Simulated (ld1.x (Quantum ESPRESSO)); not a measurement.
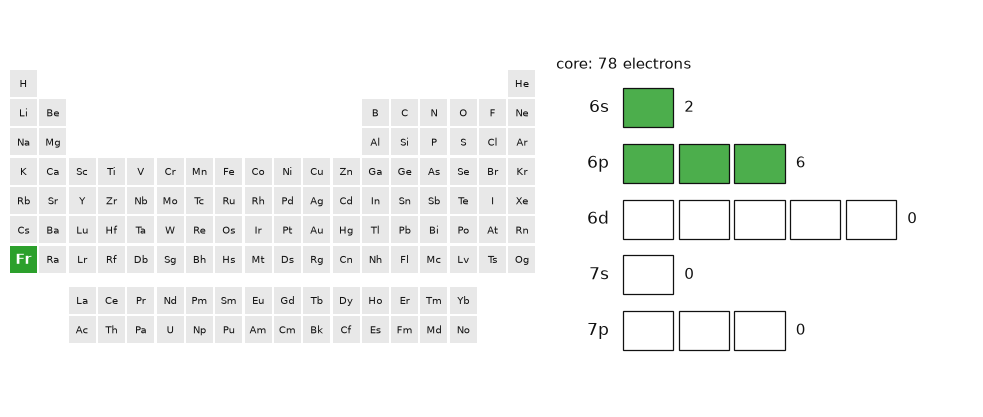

Left, the place of francium in the periodic table; right, the valence shells of the reference configuration: a box for each of the 2l + 1 orbitals, shaded by the share of the shell that is filled, with the electron count at the right.

Run report: Fr, pseudopotential generation (part 1 of 2)

- system: francium (Fr, Z = 87), core [Xe] 4f14 5d10, reference valence 6s2 6p6 6d0 7s0 7p0 (an ion of charge +1), valence charge 9.
- method: TM potential, PBE, scalar-relativistic, made with ld1.x (Quantum ESPRESSO) 7.5

Input:
```
 &input
   title='Fr', zed=87., rel=1, dft='PBE', iswitch=3,
   config='[Rn] 6d0 7s0 7p0',
   nld=3, rlderiv=4.90, eminld=-4.0, emaxld=5.0, deld=0.02
 /
 &inputp
   pseudotype=2, tm=.true., lloc=0,
   nlcc=.false.,
   file_pseudopw='Fr.UPF', file_wfcaegen='ae.wfc', file_wfcncgen='nc.wfc', file_beta='beta', file_chi='chi'
 /
3
6P  2  1   6.00   0.00  4.54  4.54  0.0
6D  3  2   0.00   0.00  1.25  1.25  0.0
6S  1  0   2.00   0.00  1.90  1.90  0.0
 &test
   configts(1)='6s2 6p6 6d0 7s0 7p0'
 /
```

Input of the test run:
```
 &input
   title='Fr', zed=87., rel=1, dft='PBE', iswitch=2,
   config='[Rn] 6d0 7s0 7p0'
 /
 &test
   file_pseudo='Fr.UPF', nconf=8,
   configts(1)='6s2 6p6 6d0 7s0 7p0',
   configts(2)='6s2 6p6 6d0 7s1 7p0',
   configts(3)='6s2 6p6 6d0 7s0.5 7p0',
   configts(4)='6s2 6p6 6d0 7s0 7p1',
   configts(5)='6s2 6p6 6d0.5 7s0.5 7p0',
   configts(6)='6s1 6p6 6d0 7s1 7p0',
   configts(7)='6s2 6p5 6d0 7s1 7p0',
   configts(8)='6s2 6p6 6d1 7s0 7p0'
 /
```

Run as:
```bash
ld1.x < Fr.in > Fr.out
```

Output:
```
     Program LD1 v.7.5
     --------------------------- All-electron run ----------------------------

     Fr
     scalar relativistic calculation

     atomic number is 87.00
     dft =PBE   lsd =0 sic =0 latt =0  beta=0.20 tr2=1.0E-14
     Exchange-correlation= PBE
                           (   1   4   3   4   0   0   0)
     mesh =1287 r(mesh) = 100.39294 a.u. xmin = -7.00 dx = 0.01250
     1 Ry =  13.60569312 eV, c = 137.03599908

     n l     nl                  e(Ry)          e(Ha)          e(eV)
     1 0     1S 1( 2.00)     -7454.6466     -3727.3233   -101425.6334
     2 0     2S 1( 2.00)     -1364.0355      -682.0178    -18558.6487
     2 1     2P 1( 6.00)     -1152.5132      -576.2566    -15680.7408
     3 0     3S 1( 2.00)      -336.7611      -168.3805     -4581.8680
     3 1     3P 1( 6.00)      -277.1767      -138.5884     -3771.1817
     4 0     4S 1( 2.00)       -81.7738       -40.8869     -1112.5888
     4 1     4P 1( 6.00)       -62.2811       -31.1405      -847.3772
     3 2     3D 1(10.00)      -221.1623      -110.5812     -3009.0670
     5 0     5S 1( 2.00)       -16.6912        -8.3456      -227.0959
     5 1     5P 1( 6.00)       -10.9404        -5.4702      -148.8519
     4 2     4D 1(10.00)       -41.2097       -20.6048      -560.6859
     6 0     6S 1( 2.00)        -2.4798        -1.2399       -33.7395
     5 2     5D 1(10.00)        -4.6247        -2.3123       -62.9222
     4 3     4F 1(14.00)       -18.3371        -9.1686      -249.4894
     6 1     6P 1( 6.00)        -1.2799        -0.6400       -17.4142
     6 2     6D 1( 0.00)        -0.2986        -0.1493        -4.0624
     7 0     7S 1( 0.00)        -0.4369        -0.2184        -5.9441
     7 1     7P 1( 0.00)        -0.2453        -0.1227        -3.3375

     final scf error:  3.6E-15 reached in  24 iterations

     Etot =  -48516.911994 Ry,  -24258.455997 Ha, -660106.215867 eV

     Ekin =   55907.443293 Ry,   27953.721647 Ha,  760659.516737 eV
     Encl = -121885.601715 Ry,  -60942.800857 Ha,-1658338.093045 eV
     Eh   =   18316.786059 Ry,    9158.393030 Ha,  249212.570124 eV
     Exc  =    -855.539632 Ry,    -427.769816 Ha,  -11640.209683 eV

     normalization and overlap integrals

     s(1S/1S) =  1.000000  <r> =   0.0148  <r2> =    0.0003  r(max) =   0.0090
     s(2S/2S) =  1.000000  <r> =   0.0622  <r2> =    0.0046  r(max) =   0.0528
     s(2P/2P) =  1.000000  <r> =   0.0572  <r2> =    0.0040  r(max) =   0.0443
     s(3S/3S) =  1.000000  <r> =   0.1604  <r2> =    0.0295  r(max) =   0.1491
     s(3P/3P) =  1.000000  <r> =   0.1635  <r2> =    0.0310  r(max) =   0.1491
     s(4S/4S) =  1.000000  <r> =   0.3501  <r2> =    0.1382  r(max) =   0.3317
     s(4P/4P) =  1.000000  <r> =   0.3751  <r2> =    0.1597  r(max) =   0.3531
     s(3D/3D) =  1.000000  <r> =   0.1484  <r2> =    0.0258  r(max) =   0.1220
     s(5S/5S) =  1.000000  <r> =   0.7497  <r2> =    0.6283  r(max) =   0.7023
     s(5P/5P) =  1.000000  <r> =   0.8475  <r2> =    0.8069  r(max) =   0.7859
     s(4D/4D) =  1.000000  <r> =   0.3914  <r2> =    0.1764  r(max) =   0.3576
     s(6S/6S) =  1.000000  <r> =   1.7601  <r2> =    3.4723  r(max) =   1.5826
     s(5D/5D) =  1.000000  <r> =   1.0341  <r2> =    1.2211  r(max) =   0.9018
     s(4F/4F) =  1.000000  <r> =   0.3972  <r2> =    0.1863  r(max) =   0.3156
     s(6P/6P) =  1.000000  <r> =   2.2364  <r2> =    5.6594  r(max) =   1.9330
     s(6D/6D) =  1.000000  <r> =   4.1559  <r2> =   20.2164  r(max) =   3.2677
     s(7S/7S) =  1.000000  <r> =   4.6464  <r2> =   24.1689  r(max) =   4.1437
     s(7P/7P) =  1.000000  <r> =   6.2908  <r2> =   44.6238  r(max) =   5.5239

     ------------------------ End of All-electron run ------------------------

     --------------------- Generating NC pseudopotential ---------------------

      Generating local pot.: lloc=0, matching radius rcloc =   1.9000

      Wfc   6P  rcut= 4.523  Using Troullier-Martins method

      Wfc   6D  rcut= 1.264  Using Troullier-Martins method

     ------------------- End of pseudopotential generation -------------------

     --------------------------- All-electron run ----------------------------

     Fr
     scalar relativistic calculation

     atomic number is 87.00
     dft =PBE   lsd =0 sic =0 latt =0  beta=0.20 tr2=1.0E-14
     Exchange-correlation= PBE
                           (   1   4   3   4   0   0   0)
     mesh =1287 r(mesh) = 100.39294 a.u. xmin = -7.00 dx = 0.01250
     1 Ry =  13.60569312 eV, c = 137.03599908

     n l     nl                  e(Ry)          e(Ha)          e(eV)
     1 0     1S 1( 2.00)     -7454.6466     -3727.3233   -101425.6334
     2 0     2S 1( 2.00)     -1364.0355      -682.0178    -18558.6487
     2 1     2P 1( 6.00)     -1152.5132      -576.2566    -15680.7408
     3 0     3S 1( 2.00)      -336.7611      -168.3805     -4581.8680
     3 1     3P 1( 6.00)      -277.1767      -138.5884     -3771.1817
     4 0     4S 1( 2.00)       -81.7738       -40.8869     -1112.5888
     4 1     4P 1( 6.00)       -62.2811       -31.1405      -847.3772
     3 2     3D 1(10.00)      -221.1623      -110.5812     -3009.0670
     5 0     5S 1( 2.00)       -16.6912        -8.3456      -227.0959
     5 1     5P 1( 6.00)       -10.9404        -5.4702      -148.8519
     4 2     4D 1(10.00)       -41.2097       -20.6048      -560.6859
     6 0     6S 1( 2.00)        -2.4798        -1.2399       -33.7395
     5 2     5D 1(10.00)        -4.6247        -2.3123       -62.9222
     4 3     4F 1(14.00)       -18.3371        -9.1686      -249.4894
     6 1     6P 1( 6.00)        -1.2799        -0.6400       -17.4142
     6 2     6D 1( 0.00)        -0.2986        -0.1493        -4.0624
     7 0     7S 1( 0.00)        -0.4369        -0.2184        -5.9441
     7 1     7P 1( 0.00)        -0.2453        -0.1227        -3.3375

     final scf error:  3.6E-15 reached in  24 iterations

     Etot =  -48516.911994 Ry,  -24258.455997 Ha, -660106.215867 eV

     Ekin =   55907.443293 Ry,   27953.721647 Ha,  760659.516737 eV
     Encl = -121885.601715 Ry,  -60942.800857 Ha,-1658338.093045 eV
     Eh   =   18316.786059 Ry,    9158.393030 Ha,  249212.570124 eV
     Exc  =    -855.539632 Ry,    -427.769816 Ha,  -11640.209683 eV

     normalization and overlap integrals

     s(1S/1S) =  1.000000  <r> =   0.0148  <r2> =    0.0003  r(max) =   0.0090
     s(2S/2S) =  1.000000  <r> =   0.0622  <r2> =    0.0046  r(max) =   0.0528
     s(2P/2P) =  1.000000  <r> =   0.0572  <r2> =    0.0040  r(max) =   0.0443
     s(3S/3S) =  1.000000  <r> =   0.1604  <r2> =    0.0295  r(max) =   0.1491
     s(3P/3P) =  1.000000  <r> =   0.1635  <r2> =    0.0310  r(max) =   0.1491
     s(4S/4S) =  1.000000  <r> =   0.3501  <r2> =    0.1382  r(max) =   0.3317
     s(4P/4P) =  1.000000  <r> =   0.3751  <r2> =    0.1597  r(max) =   0.3531
     s(3D/3D) =  1.000000  <r> =   0.1484  <r2> =    0.0258  r(max) =   0.1220
     s(5S/5S) =  1.000000  <r> =   0.7497  <r2> =    0.6283  r(max) =   0.7023
     s(5P/5P) =  1.000000  <r> =   0.8475  <r2> =    0.8069  r(max) =   0.7859
     s(4D/4D) =  1.000000  <r> =   0.3914  <r2> =    0.1764  r(max) =   0.3576
     s(6S/6S) =  1.000000  <r> =   1.7601  <r2> =    3.4723  r(max) =   1.5826
     s(5D/5D) =  1.000000  <r> =   1.0341  <r2> =    1.2211  r(max) =   0.9018
     s(4F/4F) =  1.000000  <r> =   0.3972  <r2> =    0.1863  r(max) =   0.3156
     s(6P/6P) =  1.000000  <r> =   2.2364  <r2> =    5.6594  r(max) =   1.9330
     s(6D/6D) =  1.000000  <r> =   4.1559  <r2> =   20.2164  r(max) =   3.2677
     s(7S/7S) =  1.000000  <r> =   4.6464  <r2> =   24.1689  r(max) =   4.1437
     s(7P/7P) =  1.000000  <r> =   6.2908  <r2> =   44.6238  r(max) =   5.5239

     ------------------------ End of All-electron run ------------------------

     Computing logarithmic derivative in   4.90552

       Warning: n=3, l=2 expected 0 nodes, found 5
       Setting wfc to zero for this iteration
       (This warning will only be printed once per wavefunction)

       Warning: n=2, l=0 expected 1 nodes, found 0
       Setting wfc to zero for this iteration
       (This warning will only be printed once per wavefunction)

     Computing logarithmic derivative in   4.90552
     Computing the partial wave expansion
       no projector for channel:   0
     R is outside the sphere for l=    1 j= 0.00
     R is outside the sphere for l=    2 j= 0.00

     ---------------------- Testing the pseudopotential ----------------------

     Fr
     scalar relativistic calculation

     atomic number is 87.00   valence charge is  9.00
     dft =PBE   lsd =0 sic =0 latt =0  beta=0.20 tr2=1.0E-14
     mesh =1287 r(mesh) = 100.39294 xmin = -7.00 dx = 0.01250

     n l     nl             e AE (Ry)        e PS (Ry)    De AE-PS (Ry)
     1 0     6S   1( 2.00)       -2.47981       -2.47982        0.00001
     2 1     6P   1( 6.00)       -1.27992       -1.27992       -0.00000
     3 2     6D   1( 0.00)       -0.29858       -0.29858        0.00000
     2 0     7S   1( 0.00)       -0.43689       -0.43689        0.00000
     3 1     7P   1( 0.00)       -0.24530       -0.24840        0.00310

     eps = 2.9E-15  iter =  8

     Etot =  -48516.911994 Ry,  -24258.455997 Ha, -660106.215867 eV
     Etotps =   -38.446584 Ry,     -19.223292 Ha,    -523.092430 eV

     Ekin =       8.926027 Ry,       4.463013 Ha,     121.444778 eV
     Encl =     -70.760447 Ry,     -35.380224 Ha,    -962.744927 eV
     Ehrt =      27.484755 Ry,      13.742378 Ha,     373.949146 eV
     Ecxc =      -5.674991 Ry,      -2.837496 Ha,     -77.212189 eV
     Epseu=       1.578072 Ry,       0.789036 Ha,      21.470762 eV

     ---------------------- End of pseudopotential test ----------------------
```

Output of the test run (extracts):
```
     ---------------------- Testing the pseudopotential ----------------------

     Fr
     scalar relativistic calculation

     atomic number is 87.00   valence charge is  9.00
     dft =PBE   lsd =0 sic =0 latt =0  beta=0.20 tr2=1.0E-14
     mesh =1287 r(mesh) = 100.39294 xmin = -7.00 dx = 0.01250

     n l     nl             e AE (Ry)        e PS (Ry)    De AE-PS (Ry)
     1 0     6S   1( 2.00)       -2.47981       -2.47982        0.00001
     2 1     6P   1( 6.00)       -1.27992       -1.27992       -0.00000
     3 2     6D   1( 0.00)       -0.29858       -0.29858        0.00000
     2 0     7S   1( 0.00)       -0.43689       -0.43689        0.00000
     3 1     7P   1( 0.00)       -0.24530       -0.24840        0.00310

     eps = 2.0E-16  iter =  6

     Etot =  -48516.911994 Ry,  -24258.455997 Ha, -660106.215868 eV
     Etotps =   -38.446585 Ry,     -19.223292 Ha,    -523.092431 eV

     Ekin =       8.926026 Ry,       4.463013 Ha,     121.444777 eV
     Encl =     -70.760447 Ry,     -35.380224 Ha,    -962.744929 eV
     Ehrt =      27.484755 Ry,      13.742378 Ha,     373.949148 eV
     Ecxc =      -5.674991 Ry,      -2.837496 Ha,     -77.212189 eV
     Epseu=       1.578072 Ry,       0.789036 Ha,      21.470762 eV

     ---------------------- End of pseudopotential test ----------------------

     ---------------------- Testing the pseudopotential ----------------------

     Fr
     scalar relativistic calculation

     atomic number is 87.00   valence charge is  9.00
     dft =PBE   lsd =0 sic =0 latt =0  beta=0.20 tr2=1.0E-14
     mesh =1287 r(mesh) = 100.39294 xmin = -7.00 dx = 0.01250

     n l     nl             e AE (Ry)        e PS (Ry)    De AE-PS (Ry)
     1 0     6S   1( 2.00)       -2.09143       -2.47982        0.38839  !
     2 1     6P   1( 6.00)       -0.89723       -1.27992        0.38269  !
     3 2     6D   1( 0.00)       -0.01618       -0.01618        0.00000
     2 0     7S   1( 1.00)       -0.15944       -0.15944        0.00000
     3 1     7P   1( 0.00)       -0.04450       -0.05635        0.01184  !

     eps = 4.2E-15  iter = 20

     Etot =  -48517.208602 Ry,  -24258.604301 Ha, -660110.251427 eV
     Etotps =   -38.606026 Ry,     -19.303013 Ha,    -525.261744 eV
     dEtot_ae =      -0.296608 Ry
     dEtot_ps =      -0.159442 Ry,   Delta E=      -0.137167 Ry

     Ekin =       8.766585 Ry,       4.383293 Ha,     119.275467 eV
     Encl =     -70.760448 Ry,     -35.380224 Ha,    -962.744934 eV
     Ehrt =      27.484756 Ry,      13.742378 Ha,     373.949151 eV
     Ecxc =      -5.674991 Ry,      -2.837496 Ha,     -77.212189 eV
     Epseu=       1.578072 Ry,       0.789036 Ha,      21.470763 eV

     ---------------------- End of pseudopotential test ----------------------

     ---------------------- Testing the pseudopotential ----------------------

     Fr
     scalar relativistic calculation

     atomic number is 87.00   valence charge is  9.00
     dft =PBE   lsd =0 sic =0 latt =0  beta=0.20 tr2=1.0E-14
     mesh =1287 r(mesh) = 100.39294 xmin = -7.00 dx = 0.01250

     n l     nl             e AE (Ry)        e PS (Ry)    De AE-PS (Ry)
     1 0     6S   1( 2.00)       -2.27376       -2.47982        0.20606  !
     2 1     6P   1( 6.00)       -1.07753       -1.27992        0.20239  !
     3 2     6D   1( 0.00)       -0.14647       -0.14647        0.00000
     2 0     7S   1( 0.50)       -0.29443       -0.29443        0.00000
     3 1     7P   1( 0.00)       -0.14746       -0.19169        0.04424  !

     eps = 5.2E-15  iter = 20

     Etot =  -48517.095869 Ry,  -24258.547934 Ha, -660108.717608 eV
     Etotps =   -38.593800 Ry,     -19.296900 Ha,    -525.095397 eV
     dEtot_ae =      -0.183875 Ry
     dEtot_ps =      -0.147215 Ry,   Delta E=      -0.036659 Ry

     Ekin =       8.778811 Ry,       4.389406 Ha,     119.441814 eV
     Encl =     -70.760448 Ry,     -35.380224 Ha,    -962.744935 eV
     Ehrt =      27.484756 Ry,      13.742378 Ha,     373.949151 eV
     Ecxc =      -5.674991 Ry,      -2.837496 Ha,     -77.212189 eV
     Epseu=       1.578072 Ry,       0.789036 Ha,      21.470763 eV

     ---------------------- End of pseudopotential test ----------------------
```

(Continued in part 2.) Outcome of the run: generated, with a ghost state; ld1.x warns of wrong node counts.

Time and hardware: the calculation behind this took 4.2 s (wall time) on one thread (processor not recorded).
